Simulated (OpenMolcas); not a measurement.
Single-point calculation, with input and output: F$_{2}$ (part 1 of 3)

- system: F$_{2}$, multiplicity 3
- method: ROMP2/cc-pVTZ, ROHF (OpenMolcas 26.06)

The geometry is that of the parent species in another charge or spin state. The geometry comes from this level: PBE0-D4/def2-TZVP.

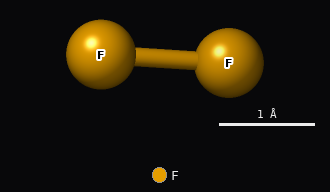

Figure 1. The structure as given in the input (ball-and-stick view, seen at a tilt). Bond lengths as drawn: F–F 1.38 Å.

**Input**
```
* F2 ROMP2

&GATEWAY
  BasLib=$CurrDir
  Coord=geom.xyz
  Basis=cc-pVTZ
  Group=NoSym

&SEWARD

&SCF
  UHF
  Spin=3
  Thresholds=1e-10 1e-07 1e-07 1e-05
  PrOrbitals=1 2

&RASSCF
  FileOrb=$Project.UnaOrb
  Spin=3
  Nactel=2 0 0
  Inactive=8
  Ras2=2
  OutOrbitals=Canonical
  OrbListing=Nothing

&CASPT2
  IPEA=0.0
  Frozen=2
```

**File geom.xyz**
```
2

F     -0.583900     0.212400    -0.295000
F      0.583900    -0.212400     0.295000
```

Run on 1 thread of Arm Neoverse V2, 24 GiB of memory available, shared host.

Launch command:
```bash
export MOLCAS_MEM=1860
pymolcas calc.inp > calc.log
```

**The program's output**
```
--- Start Module: gateway ---

                                              &GATEWAY

                       available to each process: 1.9 GB of memory, 1 thread

 Basis Set     1 Label: F.CC-PVTZ
 Basis set is read from library:.
 basistype.tbl is not found

++    Symmetry information:
      ---------------------

                    Character Table for C1

                             E
                    a        1  x, y, xy, Rz, z, xz, Ry, yz, Rx, I
--

++    Basis set information:
      ----------------------

      Basis set label: F.CC-PVTZ.........

      Electronic valence basis set:
      ------------------
      Associated Effective Charge   9.000000 au
      Associated Actual Charge      9.000000 au
      Nuclear Model: Point charge

      Shell  nPrim  nBasis  Cartesian Spherical Contaminant
         s      10       4        X
         p       5       3        X
         d       2       2                 X
         f       1       1                 X
--

++    Molecular structure info:
      -------------------------

                    ************************************************
                    **** Cartesian Coordinates / bohr, angstrom ****
                    ************************************************

     Center  Label                x              y              z                     x              y              z
        1      F1              -1.103411       0.401378      -0.557469             -0.583900       0.212400      -0.295000
        2      F2               1.103411      -0.401378       0.557469              0.583900      -0.212400       0.295000
--

            Nuclear Potential Energy             31.15945074 au

--- Stop Module: gateway /rc=_RC_ALL_IS_WELL_ ---

--- Start Module: seward ---

                                              &SEWARD

                       available to each process: 1.9 GB of memory, 1 thread

               SEWARD will generate:
                  Multipole Moment integrals up to order  2
                  Kinetic Energy integrals
                  Nuclear Attraction integrals (point charge)
                  One-Electron Hamiltonian integrals
                  Velocity integrals
                  Orbital angular momentum around ( -0.0000   0.0000  -0.0000 )
                  Velocity quadrupole around ( -0.0000   0.0000  -0.0000 )
                  Two-Electron Repulsion integrals

                   Integrals are discarded if absolute value <: 1.00E-14
                   Integral cutoff threshold is set to       <: 1.00E-16

            Nuclear Potential Energy             31.15945074 au

      Basis set specifications :
      Symmetry species         a
      Basis functions           60

--- Stop Module: seward /rc=_RC_ALL_IS_WELL_ ---

--- Start Module: scf ---

                                                &SCF

                       available to each process: 1.9 GB of memory, 1 thread

++    Input section:
      --------------

      Header of the integral files:

      Cartesian coordinates in angstrom:
      -----------------------------------------------------
      No.  Label        X            Y            Z
      -----------------------------------------------------
       1   F1        -0.58390000   0.21240000  -0.29500000
       2   F2         0.58390000  -0.21240000   0.29500000
      -----------------------------------------------------
      Nuclear repulsion energy =   31.15945074
--

++    Orbital specifications:
      -----------------------

      Symmetry species               1
                                     a
      Frozen orbitals                0
      Start temperature = 0.500
      End temperature   = 0.010
      Temperature Factor= 0.460
      Deleted orbitals               0
      Total number of orbitals      60
      Number of basis functions     60
--

      Molecular charge                           0.000

++    Optimization specifications:
      ----------------------------

      SCF Algorithm: Conventional USCF
      D(i)-D(i-1) density differences are used
      Number of density matrices in core                 5
      Maximum number of NDDO SCF iterations            400
      Maximum number of HF SCF iterations              400
      Threshold for SCF energy change             1.00E-10
      Threshold for density matrix                1.00E-07
      Threshold for Fock matrix                   1.00E-07
      Threshold for linear dependence             1.00E-09
      Threshold at which DIIS is turned on        1.50E-01
      Maximum depth in the DIIS procedure                5
      Maximum depth in the BFGS Hessian update          30
      Threshold at which QNR/C2DIIS is turned on  7.50E-02
      Threshold for Norm(delta) (QNR/C2DIIS)      1.00E-05
      All orbitals punched on: UHFORB
--

      Input vectors read from INPORB
      Orbital file label: *Guess orbitals

++ Convergence information
                               UHF SCF        iterations: Energy and convergence statistics

Iter     Tot. SCF        One-elec.       Two-elec.     Energy      Max Dij or  Max Fij      DNorm      TNorm      AccCon     Time
         Energy          Energy          Energy        Change      Delta Norm                                                in Sec.
   1  -197.719692509  -340.233873854   111.354730604   0.00E+00    1.25E-01*   1.72E+00*    6.45E+00   9.96E+01   None         0.
   2  -197.781984204  -338.485504671   109.544069726  -6.23E-02*   5.26E-02*   5.50E-02*    1.86E+00   9.90E+01   EDIIS        0.
   3  -198.388686532  -340.607216579   111.059079307  -6.07E-01*   5.21E-02*   7.00E-02*    1.23E+00   9.97E+01   EDIIS        0.
   4  -198.483885196  -339.839873339   110.196537403  -9.52E-02*   2.25E-02*   1.77E-02*    3.87E-01   9.94E+01   EDIIS        0.
   5  -198.487541669  -340.207496160   110.560503750  -3.66E-03*   1.40E-02*   1.12E-02*    1.84E-01   9.95E+01   EDIIS        0.
   6  -198.487824569  -340.046151098   110.398875788  -2.83E-04*   4.48E-03*   3.56E-03*    5.94E-02   9.94E+01   EDIIS        0.
   7  -198.487883313  -340.113963574   110.466629521  -5.87E-05*   2.84E-03*   2.27E-03*    3.65E-02   9.95E+01   EDIIS        0.
   8  -198.487895942  -340.083410464   110.436063781  -1.26E-05*   9.64E-04*   7.69E-04*    1.19E-02   9.94E+01   EDIIS        0.
   9  -198.487898713  -340.096016757   110.448667304  -2.77E-06*   5.99E-04*   4.78E-04*    7.47E-03   9.95E+01   EDIIS        0.
  10  -198.487899411  -340.090260138   110.442909987  -6.98E-07*   2.14E-04*   1.71E-04*    2.73E-03   9.95E+01   EDIIS        0.
  11  -198.518804067  -340.092690629   110.414435821  -3.09E-02*   2.86E-02*   2.58E-02*    6.39E-01   9.95E+01   EDIIS        0.
  12  -198.630545077  -340.184596744   110.394600926  -1.12E-01*   4.55E-02*   3.60E-02*    7.53E-01   9.95E+01   EDIIS        0.
  13  -198.635112782  -340.233506654   110.438943131  -4.57E-03*   1.76E-02*   1.40E-02*    2.13E-01   9.95E+01   EDIIS        0.

       Fermi aufbau procedure completed!
      nOcc(alpha)=   10
      nOcc(beta) =    8

  14  -198.635796247  -340.225014999   110.429768011  -6.83E-04*   1.95E-03*   1.06E-02*    8.66E-02   9.95E+01   c2DIIS       0.
  15  -198.635940810  -340.236046323   110.440654772  -1.45E-04*   1.77E-03*   8.10E-04*    1.19E-02   9.95E+01   QNRc2DIIS    0.
  16  -198.635942867  -340.229213105   110.433819497  -2.06E-06*   1.58E-03*   3.06E-04*    5.81E-03   9.95E+01   QNRc2DIIS    0.
  17  -198.635943478  -340.231565303   110.436171085  -6.11E-07*   1.19E-04*   5.47E-05*    4.67E-03   9.95E+01   QNRc2DIIS    0.
  18  -198.635943489  -340.231202677   110.435808447  -1.13E-08*   5.83E-05*   1.43E-05*    3.43E-04   9.95E+01   QNRc2DIIS    0.
  19  -198.635943490  -340.231235256   110.435841025  -1.28E-09*   4.83E-06    1.21E-06*    1.69E-04   9.95E+01   QNRc2DIIS    0.
  20  -198.635943490  -340.231237731   110.435843500  -9.24E-12    4.91E-07    1.41E-07*    1.34E-05   9.95E+01   QNRc2DIIS    0.
  21  -198.635943490  -340.231237685   110.435843453  -4.83E-13    1.54E-07    4.40E-08     1.24E-06   9.95E+01   QNRc2DIIS    0.

       Convergence after  21 Iterations
--

 *****************************************************************************************************************************
 *                                             SCF/KS-DFT Program, Final results                                             *
 *                                                       Final Results                                                       *
 *****************************************************************************************************************************

::    Total SCF energy                               -198.6359434905
      One-electron energy                            -340.2312376846
      Two-electron energy                             110.4358434533
      Nuclear repulsion energy                         31.1594507408
      Kinetic energy (interpolated)                   199.2914232060
      Virial theorem                                    0.9967109487
      Total spin, S(S+1)                                2.0371697556
      Total spin, S                                     1.0123391669
      Max non-diagonal density matrix element           0.0000000701
      Max non-diagonal Fock matrix element              0.0000000110

      All orbitals with orbital energies smaller than  E(LUMO)+0.5 are printed

++    Molecular orbitals:
      -------------------

      Title: UHF orbitals (alpha)

      Molecular orbitals for symmetry species 1: a

      Basis set list:
        1 F1     1s                 13 F1     2pz                25 F1     4f2-               37 F2     2px                49 F2     3d0
        2 F1     1s                 14 F1     3d2-               26 F1     4f1-               38 F2     2py                50 F2     3d1+
        3 F1     1s                 15 F1     3d2-               27 F1     4f0                39 F2     2py                51 F2     3d1+
        4 F1     1s                 16 F1     3d1-               28 F1     4f1+               40 F2     2py                52 F2     3d2+
        5 F1     2px                17 F1     3d1-               29 F1     4f2+               41 F2     2pz                53 F2     3d2+
        6 F1     2px                18 F1     3d0                30 F1     4f3+               42 F2     2pz                54 F2     4f3-
        7 F1     2px                19 F1     3d0                31 F2     1s                 43 F2     2pz                55 F2     4f2-
        8 F1     2py                20 F1     3d1+               32 F2     1s                 44 F2     3d2-               56 F2     4f1-
        9 F1     2py                21 F1     3d1+               33 F2     1s                 45 F2     3d2-               57 F2     4f0
       10 F1     2py                22 F1     3d2+               34 F2     1s                 46 F2     3d1-               58 F2     4f1+
       11 F1     2pz                23 F1     3d2+               35 F2     2px                47 F2     3d1-               59 F2     4f2+
       12 F1     2pz                24 F1     4f3-               36 F2     2px                48 F2     3d0                60 F2     4f3+

  Index Energy  Occupation Coefficients ...

    1  -26.4266    1.0000          1 F1     1s     (-0.706),    31 F2     1s     ( 0.706),

    2  -26.4265    1.0000          1 F1     1s     ( 0.706),    31 F2     1s     ( 0.706),

    3   -1.8688    1.0000          3 F1     1s     ( 0.690),    33 F2     1s     ( 0.690),

    4   -1.5945    1.0000          3 F1     1s     ( 0.761),    33 F2     1s     (-0.761),

    5   -0.9766    1.0000          6 F1     2px    (-0.589),    12 F1     2pz    (-0.298),    36 F2     2px    ( 0.589),    42 F2     2pz    ( 0.298),

    6   -0.8949    1.0000          6 F1     2px    ( 0.369),     9 F1     2py    ( 0.343),    12 F1     2pz    (-0.485),    36 F2     2px    ( 0.369),
                                  39 F2     2py    ( 0.343),    42 F2     2pz    (-0.485),

    7   -0.8335    1.0000          9 F1     2py    ( 0.561),    12 F1     2pz    ( 0.398),    39 F2     2py    ( 0.561),    42 F2     2pz    ( 0.398),

    8   -0.7506    1.0000          6 F1     2px    (-0.402),     9 F1     2py    (-0.373),    12 F1     2pz    ( 0.528),    36 F2     2px    ( 0.402),
                                  39 F2     2py    ( 0.373),    42 F2     2pz    (-0.528),

    9   -0.6829    1.0000          9 F1     2py    ( 0.613),    12 F1     2pz    ( 0.435),    39 F2     2py    (-0.613),    42 F2     2pz    (-0.435),

   10   -0.5567    1.0000          6 F1     2px    (-0.702),    12 F1     2pz    (-0.355),    36 F2     2px    (-0.702),    42 F2     2pz    (-0.355),

   11    0.7839    0.0000          4 F1     1s     ( 0.751),     7 F1     2px    ( 1.416),    13 F1     2pz    ( 0.715),    34 F2     1s     (-0.751),
                                  37 F2     2px    ( 1.416),    43 F2     2pz    ( 0.715),

   12    0.8376    0.0000          7 F1     2px    ( 0.465),    10 F1     2py    ( 0.431),    12 F1     2pz    ( 0.318),    13 F1     2pz    (-0.609),
                                  37 F2     2px    ( 0.465),    40 F2     2py    ( 0.431),    42 F2     2pz    ( 0.318),    43 F2     2pz    (-0.609),

   13    0.8657    0.0000          9 F1     2py    (-0.378),    10 F1     2py    ( 0.716),    13 F1     2pz    ( 0.509),    39 F2     2py    (-0.378),
                                  40 F2     2py    ( 0.716),    43 F2     2pz    ( 0.509),

   14    0.9528    0.0000          3 F1     1s     (-0.544),     4 F1     1s     ( 0.781),     7 F1     2px    (-0.805),    13 F1     2pz    (-0.407),
                                  33 F2     1s     (-0.544),    34 F2     1s     ( 0.781),    37 F2     2px    ( 0.805),    43 F2     2pz    ( 0.407),

   15    0.9680    0.0000          7 F1     2px    (-0.656),    10 F1     2py    (-0.608),    13 F1     2pz    ( 0.860),    37 F2     2px    ( 0.656),
                                  40 F2     2py    ( 0.608),    43 F2     2pz    (-0.860),

   16    0.9929    0.0000         10 F1     2py    (-1.012),    13 F1     2pz    (-0.719),    40 F2     2py    ( 1.012),    43 F2     2pz    ( 0.719),

   17    1.1402    0.0000          3 F1     1s     ( 1.561),     4 F1     1s     (-1.474),    33 F2     1s     ( 1.561),    34 F2     1s     (-1.474),

--

      All orbitals with orbital energies smaller than  E(LUMO)+0.5 are printed

++    Molecular orbitals:
      -------------------

      Title: UHF orbitals (beta)

      Molecular orbitals for symmetry species 1: a

      Basis set list:
        1 F1     1s                 13 F1     2pz                25 F1     4f2-               37 F2     2px                49 F2     3d0
        2 F1     1s                 14 F1     3d2-               26 F1     4f1-               38 F2     2py                50 F2     3d1+
        3 F1     1s                 15 F1     3d2-               27 F1     4f0                39 F2     2py                51 F2     3d1+
        4 F1     1s                 16 F1     3d1-               28 F1     4f1+               40 F2     2py                52 F2     3d2+
        5 F1     2px                17 F1     3d1-               29 F1     4f2+               41 F2     2pz                53 F2     3d2+
        6 F1     2px                18 F1     3d0                30 F1     4f3+               42 F2     2pz                54 F2     4f3-
        7 F1     2px                19 F1     3d0                31 F2     1s                 43 F2     2pz                55 F2     4f2-
        8 F1     2py                20 F1     3d1+               32 F2     1s                 44 F2     3d2-               56 F2     4f1-
        9 F1     2py                21 F1     3d1+               33 F2     1s                 45 F2     3d2-               57 F2     4f0
       10 F1     2py                22 F1     3d2+               34 F2     1s                 46 F2     3d1-               58 F2     4f1+
       11 F1     2pz                23 F1     3d2+               35 F2     2px                47 F2     3d1-               59 F2     4f2+
       12 F1     2pz                24 F1     4f3-               36 F2     2px                48 F2     3d0                60 F2     4f3+

  Index Energy  Occupation Coefficients ...

    1  -26.3559    1.0000          1 F1     1s     ( 0.708),    31 F2     1s     ( 0.708),

    2  -26.3555    1.0000          1 F1     1s     (-0.707),    31 F2     1s     ( 0.707),

    3   -1.6605    1.0000          3 F1     1s     (-0.641),    33 F2     1s     (-0.641),

    4   -1.3660    1.0000          3 F1     1s     (-0.701),    33 F2     1s     ( 0.701),

    5   -0.7712    1.0000          9 F1     2py    ( 0.539),    12 F1     2pz    ( 0.383),    39 F2     2py    ( 0.539),    42 F2     2pz    ( 0.383),

    6   -0.6837    1.0000          6 F1     2px    ( 0.520),    12 F1     2pz    ( 0.263),    36 F2     2px    (-0.520),    42 F2     2pz    (-0.263),

    7   -0.6086    1.0000          9 F1     2py    (-0.594),    12 F1     2pz    (-0.422),    39 F2     2py    ( 0.594),    42 F2     2pz    ( 0.422),

    8   -0.5466    1.0000          6 F1     2px    (-0.304),     9 F1     2py    (-0.282),    12 F1     2pz    ( 0.399),    36 F2     2px    (-0.304),
                                  39 F2     2py    (-0.282),    42 F2     2pz    ( 0.399),

    9   -0.0172    0.0000          6 F1     2px    (-0.341),     9 F1     2py    (-0.316),    12 F1     2pz    ( 0.447),    36 F2     2px    ( 0.341),
                                  39 F2     2py    ( 0.316),    42 F2     2pz    (-0.447),

   10    0.2315    0.0000          4 F1     1s     ( 0.391),     6 F1     2px    ( 0.564),     7 F1     2px    ( 0.412),    12 F1     2pz    ( 0.285),
                                  34 F2     1s     (-0.391),    36 F2     2px    ( 0.564),    37 F2     2px    ( 0.412),    42 F2     2pz    ( 0.285),

--

++    Molecular charges:
      ------------------

      Mulliken charges per centre and basis function type
      ---------------------------------------------------
```

The OpenMolcas run behind this (2 atoms in its input) took 4.2 s of wall time on one thread of Arm Neoverse V2. The machine was shared with other jobs.
